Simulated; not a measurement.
# How bonds meet in amorphous ZrO₂

Amorphous ZrO₂ at 5.17 g/cm³. 84 atoms were held at 3400 K for 0.7 ps with the machine-learned potential MACE-MP-0b2 and cooled to 300 K within 2.7 ps, a quench that leaves the atoms little time to order. After that cell and atoms were relaxed with PBE.

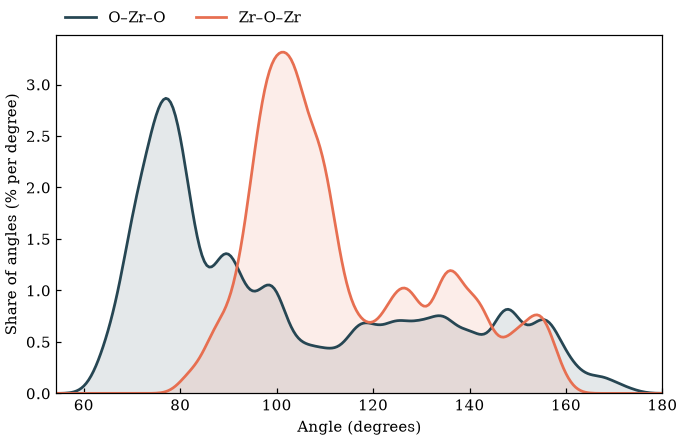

The O–Zr–O angles average 102.1° with a standard deviation of 29.3°; 15 of the 28 Zr atoms have six neighbours, 9 seven, 2 five and 2 eight, counted to 2.8 Å. The Zr–O–Zr angles average 114.0° with a standard deviation of 19.0°. The curves are smoothed by 2.5°.

Unless a measurement is named, the values are calculated.

Cost of the run (cell relaxation, PBE, ZrO2, 84 atoms, k-mesh 1×1×1, cutoff 420 eV): 4.8 min of wall time on 4 threads of Intel Xeon at 2.60GHz (Ice Lake), shared host.
